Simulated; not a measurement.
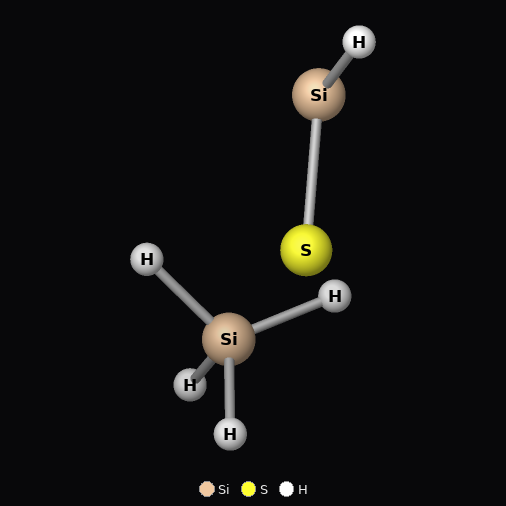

The species has charge −1 and is a spin singlet. Computed geometry: PBE0-D4/def2-TZVPD optimisation. No frequency run is at hand to confirm it as a minimum. Method: RKS PBE-D4/def2-TZVPPD.

Question: Estimate the dispersion correction.

Answer: −21.9 kJ/mol.

The PBE-D4/def2-TZVPPD run behind this (8 atoms in its input) took 1.9 s of wall time on 2 threads of Intel Xeon 6975P-C. The host was shared, so the time is rough. The program was a development build.
